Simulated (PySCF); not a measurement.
# IrBr6−: ligand-field states

Aim: compute the ligand-field states of IrBr6−.

Computed with PySCF 2.14.0 and routines of our own; the level stands in each step. Atoms count from 0.

## Step 1: The system as given

7 atoms, charge -1, states of the metal's open shell are computed; geometry from: model geometry, bond lengths from ionic radii.

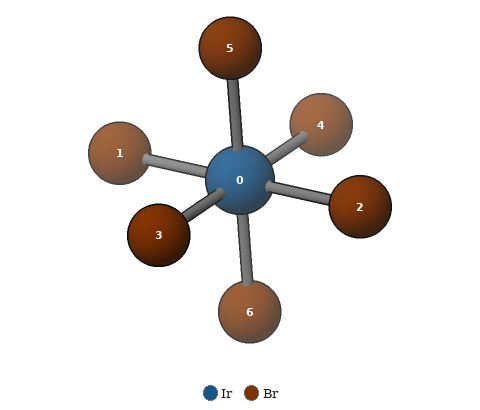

The starting geometry (iridium blue, bromine brown); sticks join atoms by distance alone.

## Step 2: Ligand-field states: state-averaged CASSCF in water

The job: settings as JSON, then the geometry in Å.

```
{"job": {"kind": "lf", "basis": {"metal": "x2c-TZVPall", "ligand": "x2c-SVPall"}, "nevpt": true, "solvent": "water"}, "charge": -1, "metal": "Ir", "open_shell": "d4"}
Ir     0.000000     0.000000     0.000000
Br     0.000000     0.000000     2.430000
Br     0.000000     0.000000    -2.430000
Br     2.430000     0.000000     0.000000
Br    -2.430000     0.000000     0.000000
Br     0.000000     2.430000     0.000000
Br    -0.000000    -2.430000     0.000000
```

Level: state-averaged CASSCF of the metal d shell, SC-NEVPT2 on the averaged canonical orbitals, state-interaction spin-orbit coupling.

On the command line:

```
$ OMP_NUM_THREADS=1 python lf_run.py task.json out
```

This one command runs all jobs of the session in turn.

Log:

```text
basis functions 273, electrons 288, active (4e, 5o)
stage 1: DIIS on the effective Fock matrix, level shift 0.30
cycle   1  E = -33447.7713005176  dE = -3.345e+04  max|g| = 1.334e+00
cycle   2  E = -33448.9183541683  dE = -1.147e+00  max|g| = 6.862e-01
cycle   3  E = -33448.6821564555  dE =  2.362e-01  max|g| = 6.366e-01
cycle   4  E = -33449.5969331180  dE = -9.148e-01  max|g| = 2.757e-01
cycle   5  E = -33449.0301488571  dE =  5.668e-01  max|g| = 3.430e-01
cycle   6  E = -33449.6060540173  dE = -5.759e-01  max|g| = 2.453e-01
cycle   7  E = -33448.9903975135  dE =  6.157e-01  max|g| = 3.753e-01
cycle   8  E = -33448.3714790998  dE =  6.189e-01  max|g| = 9.739e-01
cycle   9  E = -33447.7408815032  dE =  6.306e-01  max|g| = 1.254e+00
cycle  10  E = -33448.2959894301  dE = -5.551e-01  max|g| = 1.118e+00
cycle  11  E = -33448.0809963642  dE =  2.150e-01  max|g| = 1.178e+00
cycle  12  E = -33448.7866726207  dE = -7.057e-01  max|g| = 9.784e-01
cycle  13  E = -33448.4730152794  dE =  3.137e-01  max|g| = 1.060e+00
cycle  14  E = -33448.9453416139  dE = -4.723e-01  max|g| = 9.145e-01
cycle  15  E = -33448.3763966031  dE =  5.689e-01  max|g| = 1.084e+00
stage 2: quasi-Newton rotations from the point of smallest gradient
cycle  17  E = -33449.9418365918  dE = -3.358e-01  max|g| = 3.834e-01
cycle  18  E = -33450.0881579191  dE = -1.463e-01  max|g| = 5.244e-01
cycle  20  E = -33450.2807586999  dE = -1.926e-01  max|g| = 4.498e-01
cycle  21  E = -33450.5057209326  dE = -2.250e-01  max|g| = 1.082e-01
cycle  22  E = -33450.5316124089  dE = -2.589e-02  max|g| = 7.367e-02
cycle  25  E = -33450.5373373832  dE = -5.725e-03  max|g| = 2.117e-02
cycle  26  E = -33450.5388879271  dE = -1.551e-03  max|g| = 1.129e-02
cycle  27  E = -33450.5394575464  dE = -5.696e-04  max|g| = 1.785e-03
cycle  28  E = -33450.5394632342  dE = -5.688e-06  max|g| = 4.165e-04
cycle  29  E = -33450.5394638470  dE = -6.128e-07  max|g| = 1.435e-04
cycle  30  E = -33450.5394638827  dE = -3.575e-08  max|g| = 3.388e-05
cycle  31  E = -33450.5394638851  dE = -2.416e-09  max|g| = 7.272e-06
converged average energy = -33450.5394638851

 mult deg   label        CASSCF/cm-1   NEVPT2/cm-1
   3   3   3T1g                0.0           0.0
   1   3   1T2g             5524.0        5432.1
   1   2   1Eg              7044.8        5959.0
   1   1   1A1g            14387.9       12585.0
   5   2   5Eg             20433.8       23342.8
   3   2   3Eg             28128.6       29818.5
   3   3   3T1g            30053.0       31891.5
   3   3   3T2g            30350.7       32334.9
   3   1   3A1g            30836.9       32601.3
   3   1   3A2g            31499.8       32982.0
   3   2   3Eg             31698.1       32997.7
   1   1   1A2g            33651.9       35052.3
   1   3   1T2g            33658.1       35081.1
   1   3   1T1g            34510.6       35570.7
   1   2   1Eg             35168.0       35995.5
   1   1   1A1g            38028.8       37646.9
   3   3   3T2g            40411.0       38246.7
   3   3   3T1g            40452.5       38623.1
   1   3   1T1g            44229.7       41407.3
   1   3   1T2g            45047.4       42028.2
   5   3   5T2g            52588.0       55577.1
   3   3   3T2g            60517.1       61332.7
   3   3   3T1g            61027.8       61448.8
   3   3   3T2g            64185.8       62305.0
   3   3   3T1g            63531.9       63079.6
   3   2   3Eg             63844.1       63354.0
   1   3   1T2g            63980.4       64124.0
   1   2   1Eg             65731.2       65225.7
   1   1   1A1g            66404.8       65368.5
   1   3   1T2g            68190.1       66012.5
   1   3   1T1g            70316.8       66973.1
   3   3   3T1g            74031.8       67415.7
   1   1   1A2g            71332.8       67544.1
   3   1   3A2g            73148.8       68729.2
   1   2   1Eg             76376.8       70438.0
   1   3   1T2g            80704.9       72106.9
   1   2   1Eg             88456.2       74816.9
   1   1   1A1g            92710.3       77645.5
   3   3   3T1g            95560.8       89838.3
   3   3   3T2g           100106.3       91498.7
   1   3   1T1g            98292.0       92265.7
   1   3   1T2g           105281.6       93867.3
   1   1   1A1g           134753.5      117162.1

spin-orbit levels / cm-1
      0.00  x1  3T1g 0.88 1A1g 0.09
   3434.39  x3  3T1g 0.98
   5590.87  x3  3T1g 0.77 1T2g 0.21
   5785.69  x2  3T1g 0.81 1Eg 0.17
  11912.29  x3  1T2g 0.76 3T1g 0.22
  12244.16  x2  1Eg 0.81 3T1g 0.17
  19291.50  x1  1A1g 0.88 3T1g 0.09
  27993.61  x1  5Eg 0.85 3T1g 0.07 3T1g 0.03
  27998.55  x3  5Eg 0.87 3T1g 0.04 3T1g 0.03
  28027.00  x2  5Eg 0.90 3T2g 0.04
  28029.97  x3  5Eg 0.91 3T2g 0.04
  28042.87  x1  5Eg 0.93 3T2g 0.05
  32943.57  x3  3Eg 0.55 3T1g 0.15 3T2g 0.11
  34230.08  x3  3Eg 0.74 3Eg 0.06 1T2g 0.05
  35184.21  x1  3T1g 0.85 5Eg 0.10
  35529.09  x3  3T1g 0.44 3A1g 0.13 3T2g 0.13
  36184.21  x2  3T2g 0.76 3T1g 0.07 5Eg 0.05
  36718.35  x3  3Eg 0.38 3T2g 0.24 1T2g 0.13
  36985.53  x3  3T2g 0.59 3Eg 0.24 3T1g 0.09
  37539.69  x3  3A2g 0.62 3T1g 0.11 3Eg 0.09
  38176.40  x3  3T1g 0.55 3A2g 0.18 3Eg 0.08
  38186.63  x3  3A1g 0.70 3T1g 0.15 3Eg 0.11
  38388.03  x2  3T1g 0.87 1Eg 0.04 3T2g 0.04
  38641.93  x3  3Eg 0.76 3T2g 0.10 3T1g 0.05
  39186.86  x3  3T2g 0.42 3Eg 0.24 3T1g 0.20
```

Wall time 5 min (1 thread of Arm Neoverse N1, shared host); peak memory 1.1 GiB.

Warnings kept with the result: an active orbital is not mainly the metal shell.

An active orbital is only 48 % metal, under the run's own bar for a metal shell, so levels, ζ, ground spin and magnetism of this run may not be those of the metal's shell and are not read here.

## Step 3: Ligand-field states: state-averaged CASSCF (bond length × 0.92) in water

The job: settings as JSON, then the geometry in Å.

```
{"job": {"kind": "lf", "basis": {"metal": "x2c-TZVPall", "ligand": "x2c-SVPall"}, "nevpt": true, "solvent": "water", "reuse": true}, "charge": -1, "metal": "Ir", "open_shell": "d4"}
Ir     0.000000     0.000000     0.000000
Br     0.000000     0.000000     2.235600
Br     0.000000     0.000000    -2.235600
Br     2.235600     0.000000     0.000000
Br    -2.235600     0.000000     0.000000
Br     0.000000     2.235600     0.000000
Br    -0.000000    -2.235600     0.000000
```

Method: state-averaged CASSCF of the metal d shell, SC-NEVPT2 on the averaged canonical orbitals, state-interaction spin-orbit coupling.

Log:

```text
basis functions 273, electrons 288, active (4e, 5o)
start from the orbitals of the previous structure
stage 1: DIIS on the effective Fock matrix, level shift 0.30
cycle   1  E = -33436.7740840442  dE = -3.344e+04  max|g| = 1.596e+02
cycle   2  E = -33446.9996286094  dE = -1.023e+01  max|g| = 9.402e-01
cycle   3  E = -33448.9770569836  dE = -1.977e+00  max|g| = 8.427e-01
cycle   4  E = -33449.1789073883  dE = -2.019e-01  max|g| = 1.931e-01
cycle   5  E = -33449.2252193862  dE = -4.631e-02  max|g| = 1.380e-01
cycle   6  E = -33449.2470481428  dE = -2.183e-02  max|g| = 6.413e-02
cycle   7  E = -33449.2540372523  dE = -6.989e-03  max|g| = 3.098e-02
cycle   8  E = -33449.2510814629  dE =  2.956e-03  max|g| = 6.192e-02
cycle   9  E = -33449.2599065349  dE = -8.825e-03  max|g| = 6.339e-02
cycle  10  E = -33449.2641102406  dE = -4.204e-03  max|g| = 1.042e-01
cycle  11  E = -33449.2703353852  dE = -6.225e-03  max|g| = 1.181e-01
cycle  12  E = -33449.3399104184  dE = -6.958e-02  max|g| = 1.745e-01
cycle  13  E = -33449.4595063543  dE = -1.196e-01  max|g| = 2.650e-01
cycle  14  E = -33449.9861290502  dE = -5.266e-01  max|g| = 3.311e-01
cycle  15  E = -33450.2061327967  dE = -2.200e-01  max|g| = 2.779e-01
stage 2: quasi-Newton rotations from the point of smallest gradient
cycle  17  E = -33449.2834711508  dE = -2.943e-02  max|g| = 1.490e-01
cycle  18  E = -33449.4606429857  dE = -1.772e-01  max|g| = 3.647e-01
cycle  19  E = -33449.7797670697  dE = -3.191e-01  max|g| = 5.166e-01
cycle  21  E = -33450.0941048425  dE = -3.143e-01  max|g| = 4.384e-01
cycle  22  E = -33450.2844504478  dE = -1.903e-01  max|g| = 1.444e-01
cycle  24  E = -33450.3193662207  dE = -3.492e-02  max|g| = 9.036e-02
cycle  26  E = -33450.3248084505  dE = -5.442e-03  max|g| = 2.333e-02
cycle  27  E = -33450.3263059276  dE = -1.497e-03  max|g| = 7.087e-03
cycle  28  E = -33450.3263622224  dE = -5.629e-05  max|g| = 2.205e-03
cycle  29  E = -33450.3263680133  dE = -5.791e-06  max|g| = 5.009e-04
cycle  30  E = -33450.3263686227  dE = -6.094e-07  max|g| = 1.058e-04
cycle  31  E = -33450.3263686458  dE = -2.309e-08  max|g| = 2.223e-05
cycle  32  E = -33450.3263686471  dE = -1.230e-09  max|g| = 8.875e-06
converged average energy = -33450.3263686471

 mult deg   label        CASSCF/cm-1   NEVPT2/cm-1
   3   3   3T1g                0.0           0.0
   1   3   1T2g             4926.4        4500.9
   1   2   1Eg              6714.6        5273.4
   1   1   1A1g            13606.5       10845.4
   5   2   5Eg             32576.6       32575.6
   3   2   3Eg             39735.5       38564.7
   3   3   3T1g            41224.2       39866.2
   3   3   3T2g            41476.9       40305.0
   3   1   3A1g            41767.0       40506.0
   3   1   3A2g            42487.4       40811.0
   3   2   3Eg             42633.8       40842.7
   1   1   1A2g            44468.0       42789.7
   1   3   1T2g            44655.7       42926.6
   1   3   1T1g            45385.7       43231.1
   1   2   1Eg             45866.1       43656.7
   1   1   1A1g            48032.5       44908.8
   3   3   3T2g            51187.3       45594.7
   3   3   3T1g            51311.3       45931.4
   1   3   1T1g            54782.7       48589.5
   1   3   1T2g            55507.6       49020.1
   5   3   5T2g            74765.9       73018.9
   3   3   3T2g            82193.8       78605.4
   3   3   3T1g            82675.3       78785.0
   3   3   3T2g            85890.7       79614.1
   3   3   3T1g            84561.1       79892.6
   3   2   3Eg             85360.8       80040.3
   1   3   1T2g            85435.0       81251.2
   1   2   1Eg             87014.8       82129.8
   1   1   1A1g            87578.6       82225.7
   1   3   1T2g            89090.9       82858.9
   1   3   1T1g            91161.4       83691.7
   1   1   1A2g            92625.5       84202.7
   3   3   3T1g            95565.2       84551.7
   3   1   3A2g            93406.9       84923.0
   1   2   1Eg             97032.3       86883.7
   1   3   1T2g           101199.9       88673.7
   1   2   1Eg            109006.7       90874.2
   1   1   1A1g           112806.2       93373.7
   3   3   3T1g           126434.9      117622.3
   3   3   3T2g           130969.1      119185.8
   1   3   1T1g           129096.7      119989.4
   1   3   1T2g           135780.4      121868.2
   1   1   1A1g           173943.1      157445.3

spin-orbit levels / cm-1
      0.00  x1  3T1g 0.89 1A1g 0.09
   3272.12  x3  3T1g 0.99
   5185.17  x3  3T1g 0.74 1T2g 0.25
   5429.44  x2  3T1g 0.80 1Eg 0.19
  10803.89  x3  1T2g 0.74 3T1g 0.25
  11328.10  x2  1Eg 0.80 3T1g 0.19
  17330.13  x1  1A1g 0.89 3T1g 0.10
  36728.10  x1  5Eg 0.84 3T1g 0.09 3T1g 0.04
  36760.55  x3  5Eg 0.86 3T1g 0.05 3T1g 0.04
  36811.88  x2  5Eg 0.89 3T2g 0.05 3T1g 0.03
  36840.56  x3  5Eg 0.90 3T2g 0.04
  36876.19  x1  5Eg 0.92 3T2g 0.06
  41109.08  x3  3Eg 0.47 3T1g 0.19 3T2g 0.14
  42489.94  x3  3Eg 0.62 3Eg 0.11 1T2g 0.06
  42942.01  x1  3T1g 0.84 5Eg 0.12
  43330.83  x3  3T1g 0.38 3T2g 0.17 3A1g 0.13
  43929.23  x2  3T2g 0.77 5Eg 0.06 3T1g 0.06
  44357.44  x3  3Eg 0.35 3T2g 0.22 3Eg 0.17
  44901.27  x3  3T2g 0.53 3Eg 0.31 3T1g 0.10
  45186.70  x3  3A2g 0.60 3Eg 0.15 3T1g 0.08
  45763.73  x3  3T1g 0.59 3A2g 0.16 3Eg 0.07
  45780.55  x3  3A1g 0.70 3T1g 0.14 3Eg 0.13
  45957.96  x2  3T1g 0.87 1Eg 0.04 3T2g 0.03
  46160.76  x3  3Eg 0.74 3T2g 0.10 3T1g 0.07
  46676.32  x1  1A2g 0.57 3T2g 0.38 5Eg 0.03
  46718.74  x3  3T2g 0.44 3Eg 0.23 3T1g 0.19
```

Wall time 5 min (1 thread of Arm Neoverse N1, shared host); peak memory 0.63 GiB.

Warnings kept with the result: an active orbital is not mainly the metal shell.

An active orbital is only 47 % metal, under the run's own bar for a metal shell, so levels, ζ, ground spin and magnetism of this run may not be those of the metal's shell and are not read here.

[end of part 1 of 3]
